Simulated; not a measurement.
# Li started on a Mg site in rocksalt MgO, 216 atoms, charge −1

How does the host give way around this defect, and what happens to the levels at the gap? The levels of theory are PBEsol and HSE06.

Method: density functional theory, PAW datasets, plane waves.

1 further run of the same task is left out (for a known fault of the program).

## 1. The system as built

216 atoms (108 O, 107 Mg, 1 Li); a = 12.643 Å, b = 12.643 Å, c = 12.643 Å, α = 90.00°, β = 90.00°, γ = 90.00°. All atoms were shaken off their sites by about 0.02 Å along each axis. Defect site 1: (0.500, 0.500, 0.333).

Plan of the steps: (2) PBEsol relaxation at the single k point (¼, ¼, ¼), on 1 × NVIDIA GB300 Max-Q with 32 threads of Arm Neoverse-V2; (3) HSE06 single point at the single k point (¼, ¼, ¼), on 1 × NVIDIA GB300 Max-Q with 32 threads of Arm Neoverse-V2.

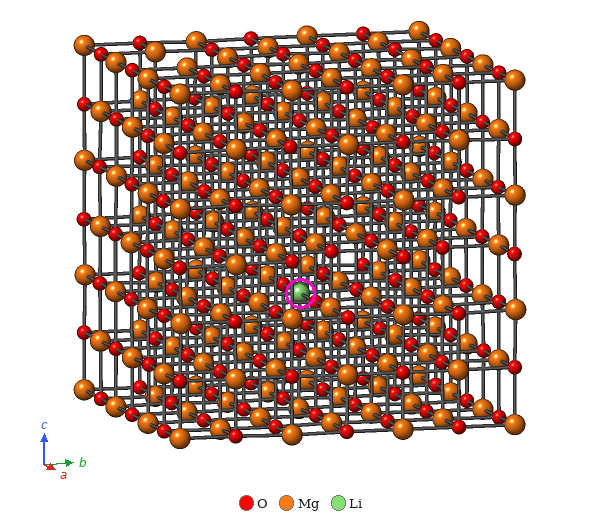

The starting cell, seen slightly off an axis (oxygen red, magnesium orange, lithium green). Rings mark the defect. Atoms on faces are repeated.

## 2. Relaxing the atoms with PBEsol

Contents of in.yaml:

```yaml
crystal:
  lattice:
    - [12.643211, 0.000000, 0.000000]
    - [0.000000, 12.643211, 0.000000]
    - [0.000000, 0.000000, 12.643211]
  atoms:
    - { symbol: O, position: [0.167624, 0.002527, 0.998665] }
    - { symbol: O, position: [0.167605, 0.998727, 0.334108] }
    - { symbol: O, position: [0.166263, 0.997924, 0.672176] }
    - { symbol: O, position: [0.166361, 0.333712, 0.998547] }
    # ... 9 atom lines left out here ...
    - { symbol: O, position: [0.499921, 0.332559, 0.331616] }
    # ... 2 atom lines left out here ...
    - { symbol: O, position: [0.498808, 0.670651, 0.336328] }
    # ... 23 atom lines left out here ...
    - { symbol: O, position: [0.334317, 0.498399, 0.335175] }
    # ... 8 atom lines left out here ...
    - { symbol: O, position: [0.668027, 0.500361, 0.330193] }
    # ... 43 atom lines left out here ...
    - { symbol: O, position: [0.500208, 0.498988, 0.167477] }
    - { symbol: O, position: [0.500526, 0.500462, 0.498648] }
    # ... 29 atom lines left out here ...
    - { symbol: Mg, position: [0.334203, 0.663674, 0.334685] }
    # ... 75 atom lines left out here ...
    - { symbol: Mg, position: [0.337533, 0.501507, 0.165995] }
    # ... 14 atom lines left out here ...
    - { symbol: Li, position: [0.498267, 0.502071, 0.331956] }
  symmetry: { detect: false }
kpoints:
  mp_grid: { grid: [1, 1, 1], shift: [0.25, 0.25, 0.25] }
hamiltonian:
  xc: pbesol
total_charge: -1
scf:
  occupations: { method: fermi_dirac, width: 0.01 }
relax:
  f_tol: 0.03
  max_steps: 80
  escape_saddle: false
  adjacent_minimum: "off"
output:
  forces: true
  eigenvalues: true
  populations: true
  charged_corrections: { epsilon: 9.8 }
```

On the command line:

```bash
> dft run in.yaml --threads 32 --pin off --max-ram 171000MiB --runs-dir r --events-out ev --progress --plain --backend cuda --devices 0,
```

Output:

```text
Pseudopotentials: kind: paw
Functional definition: PBEsol
  exchange = pbesol_x
  correlation = pbesol_c
Crystal: 216 atoms, lattice volume = 2021.027 Å³
Basis set: ecut = 420 eV, 39607 PW (Γ), exchange–correlation on 180×180×180 points (8 copies of the dense FFT grid, shifted against one another)
Bands: 1077, of which v1, the nominal top of the filled ones, is band 861 counted from 1 (860 counted from 0)
Symmetry: 1 space group operations
k-points: 1
Non-local potential: O, projectors of the file, l = 0: 2, l = 1: 2, l = 2: 1
Non-local potential: Mg, projectors of the file, l = 0: 3, l = 1: 2, l = 2: 1
Non-local potential: Li, projectors of the file, l = 0: 3, l = 1: 2, l = 2: 1
PAW form: soft (Blöchl's): semilocal exchange-correlation on the pseudo side does not see the compensation charge
PAW frozen core: O, regenerated for the run's functional, and the local potential with it (the file was generated under x = pbe(κ = 0.804, μ = 0.2195149727645171), c = pbe(β = 0.06672455060314922))
PAW frozen core: Mg, regenerated for the run's functional, and the local potential with it (the file was generated under x = pbe(κ = 0.804, μ = 0.2195149727645171), c = pbe(β = 0.06672455060314922))
PAW one-centre angular grid: O, 110 points (default); XC on 64 Gauss nodes
PAW one-centre angular grid: Mg, 110 points (default); XC on 64 Gauss nodes
PAW one-centre angular grid: Li, 110 points (default); XC on 64 Gauss nodes
Initial density: superposition of atomic densities (neutral atoms scaled as one to the charged cell's electrons: chi_scale 0, normalization atom), corrected by the library's trained network
Initial wavefunctions: pseudopotential atomic-orbital guess
Functional: x = pbesol(κ = 0.804, μ = 0.12345679012345678), c = pbesol(β = 0.046)
SCF iter   1: F=—  HF=-265672.878672 eV  |F-HF|=—  |Δ(HF+E_count)|=         —  Δρ=1.54e-2  dr2=3.68e0  ethr=1.77e-3  ⟨swp⟩=6.0  Hψ=4178  notcnv=0  defer=60
preconditioner: auto → Resta (q_TF=auto, 2.656 Å⁻¹)  ε∞=3.4  [insulator: Δε(μ)=4.508 eV  Ē_g=15.632 eV  σ=0.010 eV  W_gap=1.00  n_scr=618 (ndim 8)  ℏωp=24.3 eV  f_vac=0.000  D(μ)=0.00/eV (n_scr^D=0)  ε∞_Penn≈3.4]
SCF iter   2: F=—  HF=-265671.838070 eV  |F-HF|=—  |Δ(HF+E_count)|=    1.04e0  Δρ=5.23e-3  dr2=5.11e-1  ethr=2.14e-4  ⟨swp⟩=2.0  Hψ=1351  notcnv=0  defer=212
SCF iter   3: F=—  HF=-265671.716352 eV  |F-HF|=—  |Δ(HF+E_count)|=   1.22e-1  Δρ=1.05e-3  dr2=1.72e-2  ethr=2.97e-5  ⟨swp⟩=2.0  Hψ=1297  notcnv=0  defer=212
SCF iter   4: F=—  HF=-265671.692516 eV  |F-HF|=—  |Δ(HF+E_count)|=   2.38e-2  Δρ=3.83e-4  dr2=2.75e-3  ethr=9.99e-7  ⟨swp⟩=2.0  Hψ=1730  notcnv=0  defer=212
SCF iter   5: F=—  HF=-265671.691274 eV  |F-HF|=—  |Δ(HF+E_count)|=   1.24e-3  Δρ=1.08e-4  dr2=3.80e-4  ethr=1.59e-7  ⟨swp⟩=2.0  Hψ=1938  notcnv=0  defer=212
SCF iter   6: F=—  HF=-265671.691188 eV  |F-HF|=—  |Δ(HF+E_count)|=   8.55e-5  Δρ=7.38e-5  dr2=7.03e-5  ethr=2.21e-8  ⟨swp⟩=2.0  Hψ=1726  notcnv=0  defer=212
SCF iter   7: F=-265671.691147 eV  HF=-265671.691150 eV  |F-HF|=2.91e-6  |Δ(HF+E_count)|=   3.78e-5  Δρ=1.46e-5  dr2=3.49e-6  ethr=1.31e-9  ⟨swp⟩=12.0  Hψ=5935  notcnv=0
SCF 1 converged in 7 iterations: F = -265671.691147 eV  dr2 = 3.49e-6
relax step   1: F+E_penalty+E_count = -265671.69114739 eV  Δ(F+E_penalty+E_count) = +0.000e0 eV  max|allowed force component| = 1.156e0 eV/Å  Δτ_max = 0.0000 Å  (7 SCF iters, dr2 threshold 2.25e-5 eV, accepted)
Initial density: handed on by an earlier stage of this run
Initial wavefunctions: those handed on with the density
iter 1 solved again at ethr=8.18e-6 eV; its pass at ethr=3.10e-3 eV (dr2=1.41e-1 eV) is discarded
SCF iter   1: F=—  HF=-265673.083367 eV  |F-HF|=—  |Δ(HF+E_count)|=         —  Δρ=3.78e-3  dr2=1.42e-1  ethr=8.18e-6  ⟨swp⟩=2.0  Hψ=3384  notcnv=0  defer=212
preconditioner: auto → Resta (q_TF=auto, 2.656 Å⁻¹)  ε∞=3.4  [insulator: Δε(μ)=4.913 eV  Ē_g=15.740 eV  σ=0.010 eV  W_gap=1.00  n_scr=618 (ndim 8)  ℏωp=24.3 eV  f_vac=0.000  D(μ)=0.00/eV (n_scr^D=0)  ε∞_Penn≈3.4]
SCF iter   2: F=—  HF=-265673.068414 eV  |F-HF|=—  |Δ(HF+E_count)|=   1.50e-2  Δρ=2.02e-3  dr2=4.31e-2  ethr=8.18e-6  ⟨swp⟩=2.0  Hψ=874  notcnv=0  defer=212
SCF iter   3: F=—  HF=-265673.035444 eV  |F-HF|=—  |Δ(HF+E_count)|=   3.30e-2  Δρ=1.60e-4  dr2=6.58e-4  ethr=2.50e-6  ⟨swp⟩=2.0  Hψ=1622  notcnv=0  defer=212
SCF iter   4: F=—  HF=-265673.035420 eV  |F-HF|=—  |Δ(HF+E_count)|=   2.48e-5  Δρ=5.80e-5  dr2=1.08e-4  ethr=3.82e-8  ⟨swp⟩=2.0  Hψ=1618  notcnv=0  defer=212
iter 5 did not close the SCF: its close was put off for the readings that it lacked (scf_convergence_deferred on its scf_iter line)
SCF iter   5: F=-265673.035388 eV  HF=-265673.035396 eV  |F-HF|=8.17e-6  |Δ(HF+E_count)|=   2.34e-5  Δρ=1.42e-5  dr2=1.04e-5  ethr=6.29e-9  ⟨swp⟩=2.0  Hψ=1619  notcnv=0  defer=212
SCF iter   6: F=-265673.035393 eV  HF=-265673.035394 eV  |F-HF|=9.05e-7  |Δ(HF+E_count)|=   2.77e-6  Δρ=6.24e-6  dr2=1.09e-6  ethr=6.02e-10  ⟨swp⟩=7.0  Hψ=4177  notcnv=0
SCF 2 converged in 6 iterations: F = -265673.035393 eV  dr2 = 1.09e-6
relax step   2: F+E_penalty+E_count = -265673.03539262 eV  Δ(F+E_penalty+E_count) = -1.344e0 eV  max|allowed force component| = 5.075e-1 eV/Å  Δτ_max = 0.0524 Å  (6 SCF iters, dr2 threshold 8.35e-5 eV, accepted)
SCF iter   1: F=—  HF=-265673.764451 eV  |F-HF|=—  |Δ(HF+E_count)|=         —  Δρ=4.39e-3  dr2=3.03e-1  ethr=9.85e-5  ⟨swp⟩=4.0  Hψ=2041  notcnv=0  defer=212
preconditioner: auto → Resta (q_TF=auto, 2.656 Å⁻¹)  ε∞=3.4  [insulator: Δε(μ)=5.096 eV  Ē_g=15.747 eV  σ=0.010 eV  W_gap=1.00  n_scr=618 (ndim 8)  ℏωp=24.3 eV  f_vac=0.000  D(μ)=0.00/eV (n_scr^D=0)  ε∞_Penn≈3.4]
SCF iter   2: F=—  HF=-265673.700748 eV  |F-HF|=—  |Δ(HF+E_count)|=   6.37e-2  Δρ=2.39e-3  dr2=9.69e-2  ethr=1.76e-5  ⟨swp⟩=2.0  Hψ=1243  notcnv=0  defer=212
SCF iter   3: F=—  HF=-265673.678538 eV  |F-HF|=—  |Δ(HF+E_count)|=   2.22e-2  Δρ=2.22e-4  dr2=7.97e-4  ethr=5.63e-6  ⟨swp⟩=2.0  Hψ=1618  notcnv=0  defer=212
SCF iter   4: F=—  HF=-265673.648833 eV  |F-HF|=—  |Δ(HF+E_count)|=   2.97e-2  Δρ=6.50e-5  dr2=8.94e-5  ethr=4.63e-8  ⟨swp⟩=2.0  Hψ=1709  notcnv=0  defer=212
iter 5 did not close the SCF: its close was put off for the readings that it lacked (scf_convergence_deferred on its scf_iter line)
SCF iter   5: F=-265673.648812 eV  HF=-265673.648818 eV  |F-HF|=6.85e-6  |Δ(HF+E_count)|=   1.42e-5  Δρ=1.48e-5  dr2=9.42e-6  ethr=5.19e-9  ⟨swp⟩=2.0  Hψ=1687  notcnv=0  defer=212
SCF iter   6: F=-265673.648815 eV  HF=-265673.648816 eV  |F-HF|=1.00e-6  |Δ(HF+E_count)|=   2.05e-6  Δρ=6.16e-6  dr2=1.15e-6  ethr=5.47e-10  ⟨swp⟩=8.0  Hψ=4450  notcnv=0
SCF 3 converged in 6 iterations: F = -265673.648815 eV  dr2 = 1.15e-6
relax step   3: F+E_penalty+E_count = -265673.64881542 eV  Δ(F+E_penalty+E_count) = -6.134e-1 eV  max|allowed force component| = 7.380e-2 eV/Å  Δτ_max = 0.0562 Å  (6 SCF iters, dr2 threshold 1.61e-5 eV, accepted)
SCF iter   1: F=—  HF=-265673.678525 eV  |F-HF|=—  |Δ(HF+E_count)|=         —  Δρ=3.46e-4  dr2=1.67e-3  ethr=1.60e-6  ⟨swp⟩=2.0  Hψ=1666  notcnv=0  defer=212
preconditioner: auto → Resta (q_TF=auto, 2.656 Å⁻¹)  ε∞=3.4  [insulator: Δε(μ)=5.097 eV  Ē_g=15.747 eV  σ=0.010 eV  W_gap=1.00  n_scr=618 (ndim 8)  ℏωp=24.3 eV  f_vac=0.000  D(μ)=0.00/eV (n_scr^D=0)  ε∞_Penn≈3.4]
SCF iter   2: F=—  HF=-265673.678445 eV  |F-HF|=—  |Δ(HF+E_count)|=   7.98e-5  Δρ=1.89e-4  dr2=6.00e-4  ethr=9.71e-8  ⟨swp⟩=1.0  Hψ=1239  notcnv=0  defer=212
SCF iter   3: F=—  HF=-265673.678385 eV  |F-HF|=—  |Δ(HF+E_count)|=   6.04e-5  Δρ=1.82e-5  dr2=1.58e-5  ethr=3.49e-8  ⟨swp⟩=2.0  Hψ=1619  notcnv=0  defer=212
SCF iter   4: F=—  HF=-265673.653744 eV  |F-HF|=—  |Δ(HF+E_count)|=   2.46e-2  Δρ=1.67e-5  dr2=3.73e-6  ethr=9.19e-10  ⟨swp⟩=2.0  Hψ=1726  notcnv=0  defer=212
SCF iter   5: F=—  HF=-265673.653744 eV  |F-HF|=—  |Δ(HF+E_count)|=   5.21e-7  Δρ=4.00e-6  dr2=4.06e-7  ethr=2.17e-10  ⟨swp⟩=2.0  Hψ=1726  notcnv=0  defer=212
SCF iter   6: F=-265673.653744 eV  HF=-265673.653744 eV  |F-HF|=5.41e-9  |Δ(HF+E_count)|=   5.10e-8  Δρ=1.15e-6  dr2=2.37e-8  ethr=5.81e-12  ⟨swp⟩=8.0  Hψ=4149  notcnv=0
SCF 4 converged in 6 iterations: F = -265673.653744 eV  dr2 = 2.37e-8
relax step   4: F+E_penalty+E_count = -265673.65374399 eV  Δ(F+E_penalty+E_count) = -4.929e-3 eV  max|allowed force component| = 5.992e-3 eV/Å  Δτ_max = 0.0075 Å  (6 SCF iters, accepted)
SCF converged after 6 iterations
Free energy (F): -265673.653744 eV
Harris-Foulkes:  -265673.653744 eV  (|F-HF|=5.41e-9)
Internal energy: -265673.653744 eV  (E = F + TS)
E sigma→0 (E₀):  -265673.653744 eV
Fermi energy:    10.482786 eV
--- Per-component energies (eV) ---
  E_band       = -31437.157250
  E_kinetic    = 27488.156561
  E_local      = -172395.494167  (includes V_loc(G=0)·N_el)
  E_nonlocal   = 15398.265984
  E_hartree    = 59559.350593
  E_xc         = -11210.206368
  E_vxc        = -14444.418017  (∫ρ·V_xc dr)
  E_paw        = -46512.607034  (= ΣΔE_a)
  E_vpaw       = -6602.632132  (= ΣTr[D̂ρ^β])
  E_aug_tail   = 0.271625  (compensation charges beyond the density's cutoff)
  E_ewald      = -138011.500296
  E_core_change = 10.109357  (= ΣΔE_core)
  E_smearing   = -0.000000  (= −TS)
  E_closure    = 0.000000  (closes the sum)
  E_deformation_potential = -18.282099  (in the stress; not in F)
  Σ components = -265673.653744   (vs F -265673.653744, Δ=0.00e0)
--- Forces (eV/Å), atoms counted from 1 ---
  atom   1  O     -0.00065054    -0.00002746    -0.00250187
  atom   2  O     -0.00007854     0.00011682     0.00091611
[... 10 atoms left out ...]
  atom  13  O     -0.00082721    -0.00301675    -0.00451798
  atom  14  O     -0.00068230    -0.00530068     0.00137350
[... 1 atom left out ...]
  atom  16  O     -0.00089051     0.00287233    -0.00395595
  atom  17  O     -0.00000381     0.00364991     0.00114695
[... 22 atoms left out ...]
  atom  40  O     -0.00279401    -0.00041467    -0.00482940
  atom  41  O     -0.00599258    -0.00048677     0.00085680
  atom  42  O     -0.00294443     0.00032770     0.00373411
[... 7 atoms left out ...]
  atom  50  O      0.00411661    -0.00026597     0.00207936
[... 43 atoms left out ...]
  atom  94  O     -0.00109310    -0.00059165    -0.00543872
  atom  95  O     -0.00036300    -0.00009044     0.00417308
[... 29 atoms left out ...]
  atom 125  Mg    -0.00086592     0.00072762    -0.00117164
[... 39 atoms left out ...]
  atom 165  Mg    -0.00005156     0.00268155     0.00406919
[... 35 atoms left out ...]
  atom 201  Mg    -0.00086948    -0.00005838    -0.00026812
[... 14 atoms left out ...]
  atom 216  Li     0.00236912     0.00114341    -0.00132555
  max |Σ_I F_I| component: 6.25e-5 eV/Å
--- Charged-cell corrections in eV (Makov–Payne, q = -1.000 e, ε = 9.800) ---
  F (periodic)     = -265673.653744  (uncorrected; the corrections below are reported, never added to it)
  E_corr1          = +0.164871  (monopole, q²α_M/2εL)
  F Makov-Payne    = -265673.488873  (F + E_corr1; no measured alignment; for a localised charge, not one spread in a band: unchecked)
--- Band table (eV) ---
  k-point 0: bands = [... 849 lower levels ..., "7.6459", "7.6838", "7.7159", "7.7159", "7.7387", "7.7448", "7.7450", "7.8064", "7.8429", "7.8434", "7.9315", "7.9317", "13.0271", "13.9487", "13.9488", "13.9955", "14.5861", "14.5861", "14.6320", "14.9303", "15.2927", "15.2928", "15.3228", "15.6139", ... 204 higher levels ...]
--- Relaxed structure (4 steps of the walk, 4 accepted, 0 SCFs on fresh bases) ---
  F+E_penalty+E_count = -265673.65374399 eV   max|allowed force component| = 5.992e-3 eV/Å
  atoms:
    - { symbol: O, position: [0.16663552469431347, -0.00010300035675150527, 0.9999911742754597] }
    - { symbol: O, position: [0.16646593289751543, 0.9998980035430568, 0.333400517256632] }
[... 11 atoms left out ...]
    - { symbol: O, position: [0.5000411293382064, 0.3288902426568605, 0.33339498896039077] }
[... 2 atoms left out ...]
    - { symbol: O, position: [0.5000282030935407, 0.6709204656049323, 0.3334022925327015] }
[... 23 atoms left out ...]
    - { symbol: O, position: [0.3290513552967161, 0.49989469209479054, 0.33339684546006354] }
[... 8 atoms left out ...]
    - { symbol: O, position: [0.6710507426270733, 0.4998951139920139, 0.33338924938710207] }
[... 43 atoms left out ...]
    - { symbol: O, position: [0.5000427980919288, 0.49989726448856237, 0.1623998743604842] }
    - { symbol: O, position: [0.5000386666994419, 0.4998941456928316, 0.5044123790290376] }
[... 29 atoms left out ...]
    - { symbol: Mg, position: [0.33597546245066867, 0.6639609332690568, 0.33340626235893245] }
[... 75 atoms left out ...]
    - { symbol: Mg, position: [0.33598447399094744, 0.4998979471398397, 0.16934192233255926] }
[... 14 atoms left out ...]
    - { symbol: Li, position: [0.4999731964713088, 0.49986060603667587, 0.333416879705185] }
--- Löwdin populations: 216 sites ---
  site symbol       q [e]
     0      O      7.3762
     1      O      7.3761
[... 11 atoms left out ...]
    13      O      7.3690
[... 2 atoms left out ...]
    16      O      7.3690
[... 23 atoms left out ...]
    40      O      7.3690
[... 8 atoms left out ...]
    49      O      7.3690
[... 43 atoms left out ...]
    93      O      7.3690
    94      O      7.3691
[... 29 atoms left out ...]
   124     Mg      8.4697
[... 75 atoms left out ...]
   200     Mg      8.4697
[... 14 atoms left out ...]
   215     Li      2.3448
  spilling = 0.009519 (of n_electrons = 1722.000000)
```

It took 15 s on 1 × NVIDIA GB300 Max-Q with 32 threads of Arm Neoverse-V2, shared host; peak host memory 2.8 GiB.

Step by step:

| accepted step | energy change (eV) | largest force component (eV/Å) | SCF cycles |
| --- | --- | --- | --- |
| 1 | 0.000 | 1.156 | 7 |
| 2 | -1.344 | 0.508 | 6 |
| 3 | -1.958 | 0.074 | 6 |
| 4 | -1.963 | 0.006 | 6 |

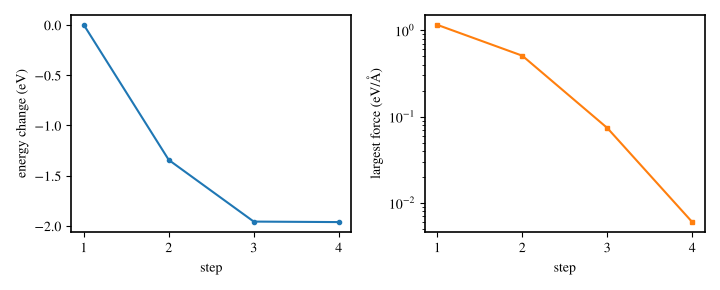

Energy and largest force component along the relaxation.

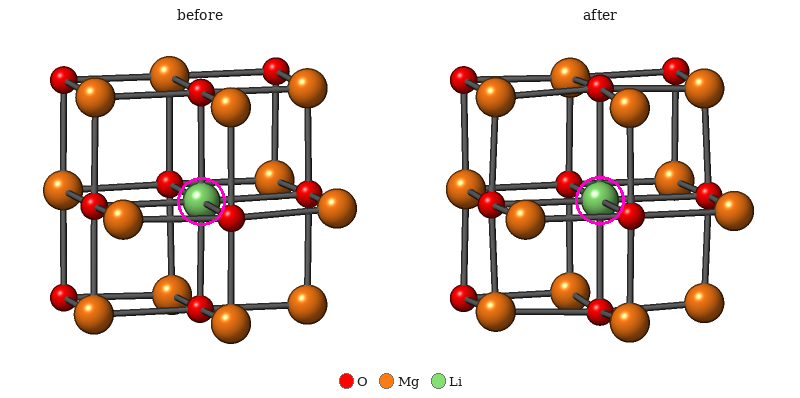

Close-up of the defect before (left) and after (right) the relaxation. The placed atom is ringed.

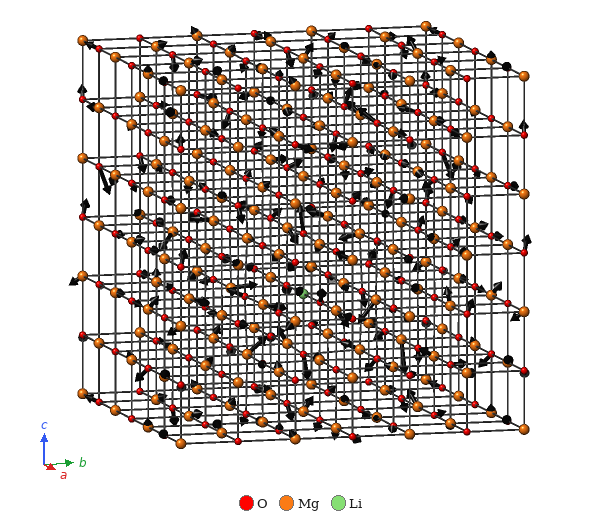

The relaxed cell; black arrows show the larger shifts of the atoms, drawn 15 times longer.

Distances from the placed atom Li216:

| atom | before (Å) | after (Å) | own shift (Å) |
| --- | --- | --- | --- |
| O41 | 2.074 | 2.161 | 0.073 |
| O14 | 2.143 | 2.162 | 0.052 |
| O95 | 2.108 | 2.162 | 0.073 |
| O94 | 2.080 | 2.162 | 0.065 |
| O17 | 2.132 | 2.163 | 0.040 |
| O50 | 2.147 | 2.163 | 0.056 |
| Mg202 | 2.984 | 2.932 | 0.056 |
| Mg122 | 2.997 | 2.933 | 0.065 |

Top filled level 7.932 eV, lowest empty level 13.027 eV: 5.10 eV apart at the single k point (¼, ¼, ¼).

[end of part 1 of 2]
